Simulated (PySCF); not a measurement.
## Two runs on CH$_{5}$BF$_{2}$Si

System: CH$_{5}$BF$_{2}$Si, SMILES C[SiH2]B(F)F.
Method of run 1: GIAO WP04/pcSseg-1 NMR shielding, non-relativistic, gas phase (PySCF 2.14.0).

The geometry comes from this level: GFN2-xTB. Text and figures count atoms from 1; the logs count them from 0 in places.

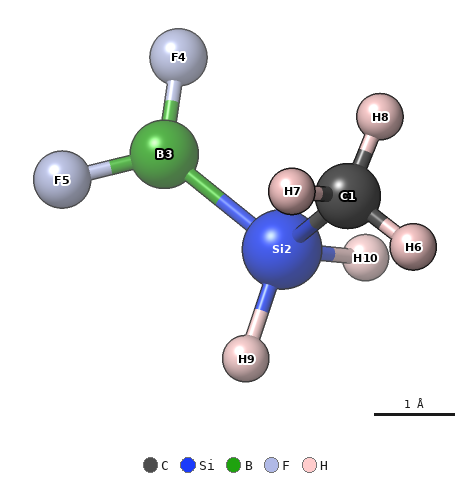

**Figure 1.** The structure (ball-and-stick view, seen at a tilt; atoms are numbered from 1 in the order of the input). Bond lengths as drawn: B–F 1.32 Å, B–Si 1.99 Å, C–H 1.09 Å, C–Si 1.91 Å and H–Si 1.47 Å.

**The input, run 1**
```
{"job": {"kind": "nmr", "xc": "WP04", "basis": "pcSseg-1", "pop": true}, "charge": 0, "multiplicity": 1}
C     -1.387745    -0.509295     0.007482
Si     0.049093     0.713513    -0.264329
B      1.772810    -0.105777     0.284093
F      2.354663    -1.101900    -0.361841
F      2.479448     0.268787     1.336490
H     -2.332290    -0.074960    -0.303504
H     -1.482776    -0.789415     1.053520
H     -1.240211    -1.420858    -0.565639
H     -0.250581     1.945097     0.481731
H      0.046472     1.079463    -1.690530
```

The first line tells a small driver script what to run in PySCF; the rest is the geometry in Å.

Launched with:
```bash
OMP_NUM_THREADS=1 python <driver script> task.json out
```

Hardware: 1 CPU thread, shared host.

**Output (run 1)**
```
coarse grid: 9072 points
cycle   1  E = -563.4345204090  dE =  2.947e-01  |g| = 1.122e+00  |ddm| = 2.812e+00
cycle   2  E = -563.1006231886  dE =  3.339e-01  |g| = 1.810e+00  |ddm| = 1.455e+00
cycle   3  E = -563.6296932702  dE = -5.291e-01  |g| = 1.173e-01  |ddm| = 9.745e-01
cycle   4  E = -563.6318351047  dE = -2.142e-03  |g| = 5.617e-02  |ddm| = 1.106e-01
cycle   5  E = -563.6325871720  dE = -7.521e-04  |g| = 1.080e-02  |ddm| = 4.712e-02
cycle   6  E = -563.6326186614  dE = -3.149e-05  |g| = 1.876e-03  |ddm| = 1.286e-02
cycle   7  E = -563.6326193759  dE = -7.146e-07  |g| = 4.418e-04  |ddm| = 2.317e-03
final grid: 84416 points
cycle   8  E = -563.6790900264  dE = -7.565e-05  |g| = 6.158e-03  |ddm| = 1.820e-02
cycle   9  E = -563.6790828239  dE =  7.203e-06  |g| = 8.307e-03  |ddm| = 9.279e-03
cycle  10  E = -563.6790978246  dE = -1.500e-05  |g| = 6.798e-04  |ddm| = 5.608e-03
cycle  11  E = -563.6790979012  dE = -7.654e-08  |g| = 2.910e-04  |ddm| = 6.647e-04
cycle  12  E = -563.6790979148  dE = -1.364e-08  |g| = 8.943e-05  |ddm| = 2.031e-04
cycle  13  E = -563.6790979164  dE = -1.623e-09  |g| = 1.406e-05  |ddm| = 8.301e-05
cycle  14  E = -563.6790979165  dE = -3.240e-11  |g| = 7.045e-06  |ddm| = 1.264e-05
converged SCF energy = -563.6790979165

GIAO shielding tensors (ppm)
atom      isotropic    diamagn.    paramagn.     s11        s22        s33       span
  0 C      183.097     253.345     -70.248    179.959    183.272    186.062      6.103
  1 Si     413.549     882.569    -469.020    391.551    411.259    437.837     46.286
  2 B       64.415     196.865    -132.450     32.024     76.861     84.359     52.335
  3 F      215.977     471.786    -255.809     10.651    280.279    357.001    346.350
  4 F      210.857     470.771    -259.913      4.177    278.197    350.197    346.021
  5 H       31.607      30.042       1.565     27.459     28.602     38.760     11.301
  6 H       31.825      31.523       0.302     27.697     29.426     38.352     10.654
  7 H       31.783      31.578       0.205     27.532     29.462     38.356     10.824
  8 H       28.799      30.084      -1.286     25.683     26.883     33.831      8.148
  9 H       28.723      29.945      -1.223     25.958     26.602     33.608      7.650
```

Run 2 used a changed input.

**The two runs side by side**

| quantity | run 1 | run 2 |
| --- | --- | --- |
| outcome | converged | converged |
| total energy (hartree) | −563.679098 | −552.137830 |
| HOMO (eV) | −10.33 | −7.82 |
| LUMO (eV) | −3.13 | −2.34 |
| dipole moment (D) | 1.59 | 1.48 |
| shielding of C1 (ppm) | 183.1 | 196.9 |
| shielding of Si2 (ppm) | 413.5 | 418.6 |
| shielding of B3 (ppm) | 64.4 | 61.2 |
| shielding of F4 (ppm) | 216.0 | 160.9 |
| shielding of F5 (ppm) | 210.9 | 153.8 |
| shielding of H9 (ppm) | 28.8 | 27.3 |
| shielding of H10 (ppm) | 28.7 | 27.2 |
| SCF iterations | 14 | 14 |
| basis functions | 117 | 117 |
| wall time (shared host) | 6.9 s | 7.5 s |

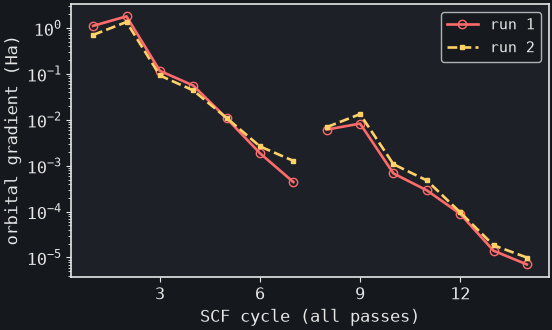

**Figure 2.** Convergence of the two runs: orbital gradient against the SCF cycle. A break in a curve parts two SCF passes (coarse and final grid). Run 1 takes 14 cycles in all, and run 2 takes 14.

Which change of the input explains these differences?

The change (lines with − go, lines with + come):
```diff
-"xc": "WP04"
+"xc": "LDA"
```

The total energies belong to different methods, so their difference says nothing on which is more stable or more accurate. The HOMO goes from −10.33 to −7.82 eV. The LUMO goes from −3.13 to −2.34 eV. The dipole moment goes from 1.59 to 1.48 D. Of all shieldings, the largest change is that of F5, by −57.0 ppm. The functional changes from WP04 to LDA. The number of SCF iterations is the same.

**Output (run 2)**
```
coarse grid: 9072 points
cycle   1  E = -552.0302185501  dE =  2.639e-01  |g| = 7.130e-01  |ddm| = 2.763e+00
cycle   2  E = -551.7782662857  dE =  2.520e-01  |g| = 1.362e+00  |ddm| = 1.292e+00
cycle   3  E = -552.1258525135  dE = -3.476e-01  |g| = 9.290e-02  |ddm| = 8.984e-01
cycle   4  E = -552.1275756836  dE = -1.723e-03  |g| = 4.390e-02  |ddm| = 1.024e-01
cycle   5  E = -552.1279596757  dE = -3.840e-04  |g| = 1.101e-02  |ddm| = 3.967e-02
cycle   6  E = -552.1279986788  dE = -3.900e-05  |g| = 2.642e-03  |ddm| = 1.629e-02
cycle   7  E = -552.1279997114  dE = -1.033e-06  |g| = 1.279e-03  |ddm| = 2.987e-03
final grid: 84416 points
cycle   8  E = -552.1378225035  dE = -5.402e-05  |g| = 6.958e-03  |ddm| = 1.502e-02
cycle   9  E = -552.1378011292  dE =  2.137e-05  |g| = 1.335e-02  |ddm| = 1.049e-02
cycle  10  E = -552.1378298619  dE = -2.873e-05  |g| = 1.080e-03  |ddm| = 7.401e-03
cycle  11  E = -552.1378300210  dE = -1.591e-07  |g| = 4.785e-04  |ddm| = 8.676e-04
cycle  12  E = -552.1378300589  dE = -3.789e-08  |g| = 9.649e-05  |ddm| = 3.289e-04
cycle  13  E = -552.1378300614  dE = -2.474e-09  |g| = 1.848e-05  |ddm| = 1.266e-04
cycle  14  E = -552.1378300614  dE = -5.616e-11  |g| = 9.973e-06  |ddm| = 2.257e-05
converged SCF energy = -552.1378300614

GIAO shielding tensors (ppm)
atom      isotropic    diamagn.    paramagn.     s11        s22        s33       span
  0 C      196.944     252.529     -55.585    191.662    197.580    201.591      9.929
  1 Si     418.639     882.470    -463.831    393.023    415.765    447.130     54.106
  2 B       61.225     195.846    -134.620     30.389     75.703     77.584     47.194
  3 F      160.946     468.750    -307.804    -66.148    221.026    327.960    394.108
  4 F      153.808     467.733    -313.925    -74.643    218.483    317.584    392.227
  5 H       30.965      29.315       1.649     26.094     27.791     39.009     12.915
  6 H       31.142      30.349       0.793     26.327     28.562     38.538     12.211
  7 H       31.144      30.394       0.749     26.208     28.590     38.633     12.425
  8 H       27.333      28.850      -1.516     23.993     25.351     32.657      8.664
  9 H       27.211      28.660      -1.448     24.230     25.048     32.356      8.126
```

Hardware for the timed runs behind this: one thread of Arm Neoverse V2. The machines were shared with other jobs.
